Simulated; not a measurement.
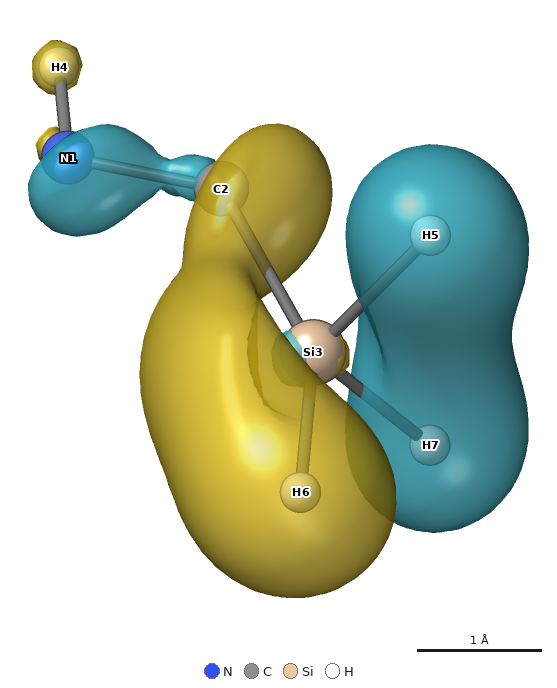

Figure. CH4NSi (charge −1). The HOMO−1 at ±0.15 Å⁻³ᐟ² (yellow and cyan are the two phases), seen at an oblique angle.

The highest occupied orbital lies above zero, a sign that basis and functional describe the outermost electron poorly.

Computed with an electronic-structure code, RKS r2SCAN-D4/6-31G.

Input file:

```
crystal:
  periodic: [false, false, false]
  atoms:
    - { symbol: "N", position_ang: [-0.98842, -1.81268, 0.32746] }
    - { symbol: C, position_ang: [0.02054, -1.14418, -0.0734] }
    - { symbol: Si, position_ang: [1.65724, -1.55885, -0.8094] }
    - { symbol: H, position_ang: [-1.82179, -1.30582, 0.71236] }
    - { symbol: H, position_ang: [2.65618, -0.916, 0.10016] }
    - { symbol: H, position_ang: [2.42346, -2.81023, -1.20695] }
    - { symbol: H, position_ang: [1.69899, -0.80229, -2.09923] }
total_charge: -1
basis:
  gaussian: { orbitals: "6-31G" }
hamiltonian:
  xc: r2scan
  dispersion: d4
relax:
  f_tol: 0.015
  max_steps: 40
output:
  orbitals: {}
```

Launched as:

```sh
dft run input.yaml --threads 1 --pin off --max-ram 2048MiB --backend cpu --events-out ev --progress --plain --runs-dir out
```

The fields are those of the relaxed geometry.

> Describe this orbital and give its energy.

By Hirshfeld shares it lies mainly on Si3 (about 40 %), H6 (about 20 %), H5 (about 15 %), H7 (about 15 %) and C2 (about 10 %). Its energy is −2.04 eV.

The r2SCAN-D4/6-31G relaxation behind this (7 atoms in its input) took 20 s of wall time on one thread of Arm Neoverse V2, with a peak memory of 0.13 GiB. The host was shared with other jobs. The program was a development build.
